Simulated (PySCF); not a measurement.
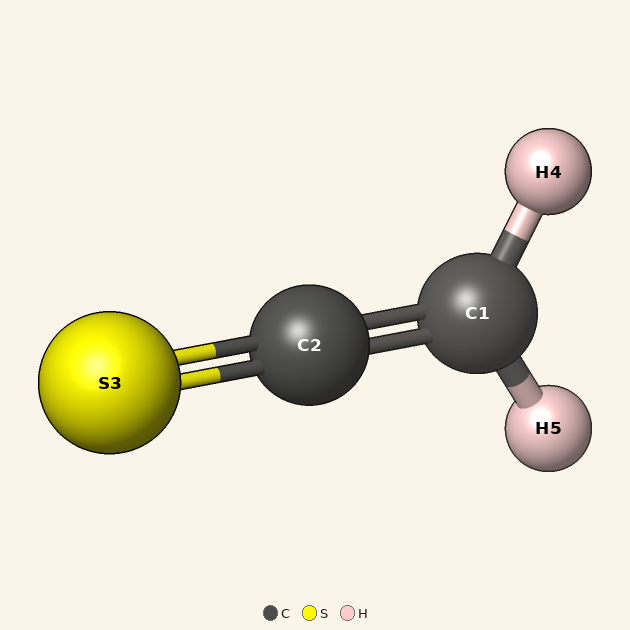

The geometry was computed by an optimisation with PBE0-D3(BJ)/def2-SVP. No frequency run is at hand to confirm it as a minimum. Properties computed with B3LYP/pcJ-1 indirect spin-spin coupling, non-relativistic, gas phase (PySCF 2.14.0). Isotopes: 13C, 1H, 33S.

Give the spin–spin coupling constants of these pairs, with the number of bonds between them: C1/H4, C1/C2, C1/H5, C2/S3, C1/S3, C2/H4, C2/H5, H4/H5, S3/H4, S3/H5.

```json
{"pair": "C1, H4", "bonds apart": "1", "J (Hz)": "186.5"}
{"pair": "C1, C2", "bonds apart": "1", "J (Hz)": "109.4"}
{"pair": "C1, H5", "bonds apart": "1", "J (Hz)": "186.5"}
{"pair": "C2, S3", "bonds apart": "1", "J (Hz)": "−30.7"}
{"pair": "C1, S3", "bonds apart": "2", "J (Hz)": "−3.4"}
{"pair": "C2, H4", "bonds apart": "2", "J (Hz)": "−0.7"}
{"pair": "C2, H5", "bonds apart": "2", "J (Hz)": "−0.7"}
{"pair": "H4, H5", "bonds apart": "2", "J (Hz)": "−23.6"}
{"pair": "S3, H4", "bonds apart": "3", "J (Hz)": "1.8"}
{"pair": "S3, H5", "bonds apart": "3", "J (Hz)": "1.8"}
```

The B3LYP/pcJ-1 indirect spin-spin coupling run behind this (5 atoms in its input) needed 7 s of wall time on one thread of Arm Neoverse N1, with a peak memory of 0.37 GiB. The host was shared with other jobs.
